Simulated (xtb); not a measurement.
# Run report: CH₄BFSSi, property calculation

- system: CH₄BFSSi
- method: GFN1-xTB, GBSA solvent ch2cl2 (xtb 6.7.1)

The geometry was optimised with GFN2-xTB.

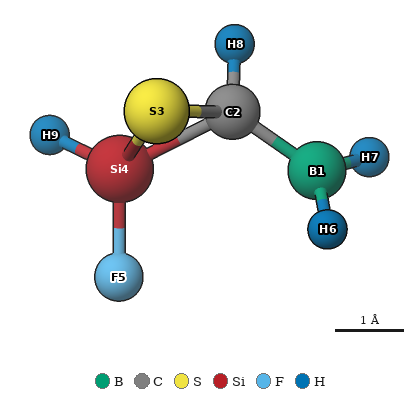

**Figure 1.** The structure as given in the input (ball-and-stick view, seen at a tilt; atoms are numbered from 1 in the order of the input).

**The input (struc.tmol)**
```
$coord
     -0.942293034783      1.338549705856      2.388594924266  b
     -0.151140295448     -1.000572188467      0.909411800215  c
      3.339542904700     -1.670687969520      0.282230596713  s
      0.778245909905     -0.562023446725     -2.514696348562  si
      0.883598141353      2.269844534594     -3.601950274365  f
      0.455405098774      3.014264346868      2.709262550353  h
     -3.028607368154      1.445564896294      3.112171057385  h
     -1.116450194429     -2.777235999056      1.237260385576  h
     -0.051249372500     -2.145217096675     -4.554787980924  h
$end
```

**File .CHRG**
```
0
```

**File .UHF**
```
0
```

Run on 1 thread of Intel Xeon (Granite Rapids), 64 GiB of memory available, shared host.

Launched with:
```bash
xtb struc.tmol --fod --gfn 1 --gbsa ch2cl2 | tee xtb.out
```

**Output**
```
* xtb version 6.7.1
   ID    Z sym.   atoms
    1    5 b      1
    2    6 c      2
    3   16 s      3
    4   14 si     4
    5    9 f      5
    6    1 h      6-9

           -------------------------------------------------
          |                Calculation Setup                |
           -------------------------------------------------

          program call               : xtb struc.tmol --fod --gfn 1 --gbsa ch2cl2
          coordinate file            : struc.tmol
          omp threads                :                     1

           -------------------------------------------------
          |                 G F N 1 - x T B                 |
           -------------------------------------------------

      * Hamiltonian:
        H0-scaling (s, p, d)           1.850000    2.250000    2.000000
        zeta-weighting                 0.000000
      * Dispersion:
        s8                             2.400000
        a1                             0.630000
        a2                             5.000000
        s9                             0.000000
      * Repulsion:
        kExp                           1.500000
        rExp                           1.000000
      * Coulomb:
        alpha                          2.000000
        third order                    atomic
        anisotropic                    false
      * Halogen bond correction:
        rad-scale                      1.300000
        damping                        0.440000

      * Solvation model:               GBSA
        Solvent                        ch2cl2
        Parameter file                 internal GFN1-xTB/GBSA
        Dielectric constant                7.0000E+00
        Reference state                gsolv [1 M gas/solution]
        Free energy shift                  3.5459E-03 Eh       2.2251E+00 kcal/mol
        Temperature                        2.9815E+02 K
        Density                            1.3300E+00 kg/L
        Solvent mass                       8.4930E+01 g/mol
        Interaction kernel             Still
        Born radius scaling (c1)           1.4929E+00
        Born radii integrator          GBOBC
        Born offset                        6.4057E-02 a0       1.2105E-01 AA
        H-bond correction              false
        Ion screening                  false
        Surface tension                    1.0000E-05 Eh       1.5569E+01 dyn/cm
        Grid points                               230 per atom

          ...................................................
          :                      SETUP                      :
          :.................................................:
          :  # basis functions                  40          :
          :  # atomic orbitals                  38          :
          :  # shells                           20          :
          :  # electrons                        28          :
          :  # halogen bonds                     0          :
          :  max. iterations                   250          :
          :  Hamiltonian                  GFN1-xTB          :
          :  restarted?                      false          :
          :  GBSA solvation                   true          :
          :  PC potential                    false          :
          :  electronic temp.         5000.0000000     K    :
          :  accuracy                    1.0000000          :
          :  -> integral cutoff          0.2500000E+02      :
          :  -> integral neglect         0.1000000E-07      :
          :  -> SCF convergence          0.1000000E-05 Eh   :
          :  -> wf. convergence          0.2000000E-04 e    :
          :  Broyden damping             0.4000000          :
          :  net charge                          0          :
          :  unpaired electrons                  0          :
          ...................................................

 iter      E             dE          RMSdq      gap      omega  full diag
   1    -16.5310187 -0.165310E+02  0.804E+00    4.14       0.0  T
   2    -16.5381110 -0.709223E-02  0.480E+00    4.15       1.0  T
   3    -16.5354983  0.261264E-02  0.776E-01    4.14       1.0  T
   4    -16.5397281 -0.422977E-02  0.284E-01    4.12       1.0  T
   5    -16.5397620 -0.338933E-04  0.153E-01    4.19       1.0  T
   6    -16.5400894 -0.327431E-03  0.329E-02    4.17       1.0  T
   7    -16.5400912 -0.178748E-05  0.210E-02    4.16       1.6  T
   8    -16.5400937 -0.249410E-05  0.648E-03    4.16       5.1  T
   9    -16.5400941 -0.364844E-06  0.689E-04    4.17      48.4  T
  10    -16.5400941 -0.358359E-08  0.257E-04    4.17     129.7  T
  11    -16.5400941 -0.486896E-09  0.814E-06    4.17    4093.9  T
  12    -16.5400941 -0.206057E-12  0.219E-06    4.17   15205.9  T

   *** convergence criteria satisfied after 12 iterations ***

         #    Occupation            Energy/Eh            Energy/eV
      -------------------------------------------------------------
         1        2.0000           -0.8527086             -23.2034
       ...           ...                  ...                  ...
         8        2.0000           -0.5336851             -14.5223
         9        2.0000           -0.5052338             -13.7481
        10        1.9997           -0.4675983             -12.7240
        11        1.9996           -0.4644999             -12.6397
        12        1.9981           -0.4382690             -11.9259
        13        1.9908           -0.4134163             -11.2496
        14        1.9887           -0.4100592             -11.1583 (HOMO)
        15        0.0220           -0.2569868              -6.9930 (LUMO)
        16        0.0006           -0.1997256              -5.4348
        17        0.0003           -0.1901322              -5.1738
        18        0.0001           -0.1711925              -4.6584
        19        0.0000           -0.1301059              -3.5404
       ...           ...                  ...                  ...
        38                          1.4916564              40.5900
      -------------------------------------------------------------
                  HL-Gap            0.1530724 Eh            4.1653 eV
             Fermi-level           -0.3281943 Eh           -8.9306 eV

 SCC (total)                   0 d,  0 h,  0 min,  0.008 sec
 SCC setup                      ...        0 min,  0.000 sec (  4.084%)
 Dispersion                     ...        0 min,  0.000 sec (  0.479%)
 classical contributions        ...        0 min,  0.000 sec (  0.237%)
 integral evaluation            ...        0 min,  0.002 sec ( 24.911%)
 iterations                     ...        0 min,  0.002 sec ( 29.695%)
 molecular gradient             ...        0 min,  0.003 sec ( 39.338%)
 printout                       ...        0 min,  0.000 sec (  1.160%)

         :::::::::::::::::::::::::::::::::::::::::::::::::::::
         ::                     SUMMARY                     ::
         :::::::::::::::::::::::::::::::::::::::::::::::::::::
         :: total energy             -16.424809583344 Eh    ::
         :: total w/o Gsasa/hb       -16.419446212592 Eh    ::
         :: gradient norm              0.037180425640 Eh/a0 ::
         :: HOMO-LUMO gap              4.165311790128 eV    ::
         ::.................................................::
         :: SCC energy               -16.540094079087 Eh    ::
         :: -> electrostatic           0.017917796850 Eh    ::
         :: -> Gsolv                  -0.008742775346 Eh    ::
         ::    -> Gelec               -0.003379404594 Eh    ::
         ::    -> Gsasa               -0.008909247382 Eh    ::
         ::    -> Ghb                  0.000000000000 Eh    ::
         ::    -> Gshift               0.003545876630 Eh    ::
         :: repulsion energy           0.118621380962 Eh    ::
         :: dispersion energy         -0.003336885218 Eh    ::
         :: halogen bond corr.         0.000000000000 Eh    ::
         :: add. restraining           0.000000000000 Eh    ::
         :: total charge               0.000000000000 e     ::
         :::::::::::::::::::::::::::::::::::::::::::::::::::::

           -------------------------------------------------
          |                Property Printout                |
           -------------------------------------------------

    * Orbital Energies and Occupations

         #    Occupation            Energy/Eh            Energy/eV
      -------------------------------------------------------------
         1        2.0000           -0.8527086             -23.2034
         2        2.0000           -0.8497413             -23.1226
         3        2.0000           -0.6235855             -16.9686
         4        2.0000           -0.5900044             -16.0548
         5        2.0000           -0.5621626             -15.2972
         6        2.0000           -0.5602889             -15.2462
         7        2.0000           -0.5537230             -15.0676
         8        2.0000           -0.5336851             -14.5223
         9        2.0000           -0.5052338             -13.7481
        10        1.9997           -0.4675983             -12.7240
        11        1.9996           -0.4644999             -12.6397
        12        1.9981           -0.4382690             -11.9259
        13        1.9908           -0.4134163             -11.2496
        14        1.9887           -0.4100592             -11.1583 (HOMO)
        15        0.0220           -0.2569868              -6.9930 (LUMO)
        16        0.0006           -0.1997256              -5.4348
        17        0.0003           -0.1901322              -5.1738
        18        0.0001           -0.1711925              -4.6584
        19        0.0000           -0.1301059              -3.5404
        20        0.0000           -0.0723347              -1.9683
        21        0.0000           -0.0684306              -1.8621
        22        0.0000           -0.0651771              -1.7736
        23                         -0.0480823              -1.3084
        24                         -0.0410995              -1.1184
        25                         -0.0174798              -0.4757
       ...                                ...                  ...
        38                          1.4916564              40.5900
      -------------------------------------------------------------
                  HL-Gap            0.1530724 Eh            4.1653 eV
             Fermi-level           -0.3281943 Eh           -8.9306 eV

  Mulliken/CM5 charges         n(s)   n(p)   n(d)
     1b     0.14796 -0.14644   1.001  1.851  0.000
     2c    -0.08332 -0.02443   1.075  3.008  0.000
     3s    -0.13920 -0.12225   1.906  4.243 -0.011
     4si    0.44670  0.26705   1.162  1.478  0.913
     5f    -0.24294 -0.22243   1.771  5.472  0.000
     6h    -0.09236  0.01808   1.092  0.000  0.000
     7h    -0.09089  0.01779   1.091  0.000  0.000
     8h     0.04698  0.11272   0.953  0.000  0.000
     9h     0.00707  0.09991   0.993  0.000  0.000

NFOD :     0.0461

 Loewdin FODpop      n(s)   n(p)   n(d)
     1b     0.0178   0.000  0.018  0.000
     2c     0.0051   0.000  0.005  0.000
     3s     0.0124   0.000  0.012  0.000
     4si    0.0084   0.000  0.006  0.003
     5f     0.0002   0.000  0.000  0.000
     6h     0.0005   0.001  0.000  0.000
     7h     0.0006   0.001  0.000  0.000
     8h     0.0008   0.001  0.000  0.000
     9h     0.0002   0.000  0.000  0.000

Wiberg/Mayer (AO) data.
largest (>0.10) Wiberg bond orders for each atom

 ---------------------------------------------------------------------------
     #   Z sym  total        # sym  WBO       # sym  WBO       # sym  WBO
 ---------------------------------------------------------------------------
     1   5 b    3.302 --     2 c    1.190     6 h    0.965     7 h    0.959
                             4 si   0.127
     2   6 c    3.892 --     1 b    1.190     8 h    0.940     4 si   0.897
                             3 s    0.811
     3  16 s    2.338 --     4 si   1.385     2 c    0.811
     4  14 si   4.594 --     3 s    1.385     5 f    1.242     9 h    0.908
                             2 c    0.897     1 b    0.127
     5   9 f    1.307 --     4 si   1.242
     6   1 h    0.995 --     1 b    0.965
     7   1 h    0.996 --     1 b    0.959
     8   1 h    1.008 --     2 c    0.940
     9   1 h    0.997 --     4 si   0.908
 ---------------------------------------------------------------------------

Topologies differ in total number of bonds
Writing topology from bond orders to xtbtopo.mol

 dipole moment from electron density (au)
     X       Y       Z
  -0.4653  -0.8334  -0.9031  total (Debye):    3.340

 cube_pthr     :   0.050
 cube_step     :   0.400
 cube_boundoffset     :   3.000
 non-zero P (%):   0.000   nmat:       0
 Grid Boundaries (x y z) :
   6.3395429047000000        6.0142643468679999        6.1121710573849999
  -6.0286073681539998       -5.7772359990559998       -7.5547879809239999
 Total # of points       32550
 writing fod.cub
 N    (numint) :  0.000
cpu  time for cube

           -------------------------------------------------
          | TOTAL ENERGY              -16.424809583344 Eh   |
          | GRADIENT NORM               0.037180425640 Eh/α |
          | HOMO-LUMO GAP               4.165311790128 eV   |
           -------------------------------------------------

------------------------------------------------------------------------
------------------------------------------------------------------------
 total:
 *  cpu-time:     0 d,  0 h,  0 min,  0.028 sec
 * ratio c/w:     1.000 speedup
 SCF:
 *  cpu-time:     0 d,  0 h,  0 min,  0.008 sec
 * ratio c/w:     1.000 speedup
```

**Standard error**
```
normal termination of xtb
```

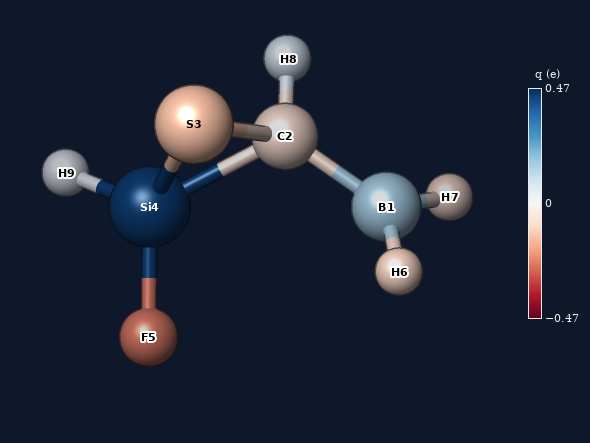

**Figure 2.** Mulliken charges, as the colour of each atom (ball-and-stick view, seen on its broad side; atoms are numbered from 1 in the order of the input). By element: B +0.15, C −0.08, S −0.14, Si +0.45, F −0.24 and H −0.09 to +0.05 e.

**Results in brief**

| quantity | value |
| --- | --- |
| outcome | converged |
| electrons treated | 28 |
| total energy | −16.424810 hartree |
| dispersion energy | −0.003337 hartree |
| solvation energy | −0.008743 hartree |
| basis functions | 40 |
| HOMO | −11.16 eV |
| LUMO | −6.99 eV |
| dipole moment | 3.34 D |
| peak memory | 0.071 GiB |
